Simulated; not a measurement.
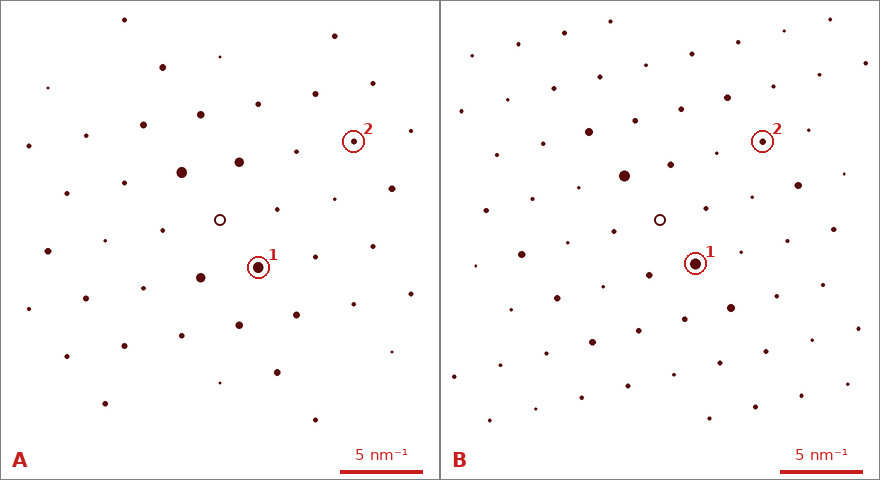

Kinematic electron diffraction patterns (120 kV, B = 0.5 Å², same scale) along [111] of the run's own cell, for the start and the end of one relaxation of Li2P3 with the program, DFT PBE, scalar-relativistic, plane waves, PAW. k mesh 12×12×8. The start is a generated model structure, and the relaxation ends in the nearest stationary point of its symmetry, not necessarily the ground state. Spot 1 is 0 -1 1 and spot 2 is 3 -2 -1 in both.

Start structure:

```
CELL_PARAMETERS angstrom
3.96357 0.00000 0.00000
-1.98179 3.43255 0.00000
0.00000 0.00000 5.35496
ATOMIC_POSITIONS crystal
Li 0.33333 0.66667 0.13946
Li 0.66667 0.33333 0.86054
P 0.00000 0.00000 0.00000
P 0.33333 0.66667 0.61838
P 0.66667 0.33333 0.38162
```

Which pattern belongs to the start structure, and which to the relaxed one?

Answer. B is the start: its cell gives d(1) = 2.890 Å, d(2) = 1.261 Å and an angle of 88.4°. A is the relaxed structure, with d(1) = 2.677 Å (-7.4 %), d(2) = 1.050 Å (-16.7 %) and 81.6°.

Name reflections whose intensity changes strongly on relaxation.

Answer. 3 0 -3, 0 3 -3 fade out of sight; 1 0 -1 goes from 11 to 54 % of the strongest spot; 1 1 -2 goes from 5 to 21 % of the strongest spot; 1 2 -3 goes from 3.3 to 14 % of the strongest spot.

What did the relaxation do to the structure and the energy?

Answer. The volume changed by +14.4 % to 16.67 Å³ an atom; with the mean shift removed, the atoms moved by up to 0.46 Å relative to the cell; the space group stayed P-3m1 (No. 164); the free energy fell by 160 meV an atom. Relaxed cell: a = 3.229 Å, b = 3.229 Å, c = 9.230 Å, α = 90.00°, β = 90.00°, γ = 120.00°.

Time and hardware: the PBE cell relaxation behind this (5 atoms in its input) took 2.1 min of wall time on one thread of Intel Xeon 6975P-C (Granite Rapids), with a peak memory of 0.49 GiB. The command was `dft run input.yaml --threads 1 --pin off --max-ram 2560MiB --backend cpu --events-out ev --progress --plain --runs-dir out`. The host was shared with other jobs. The program was a development build.
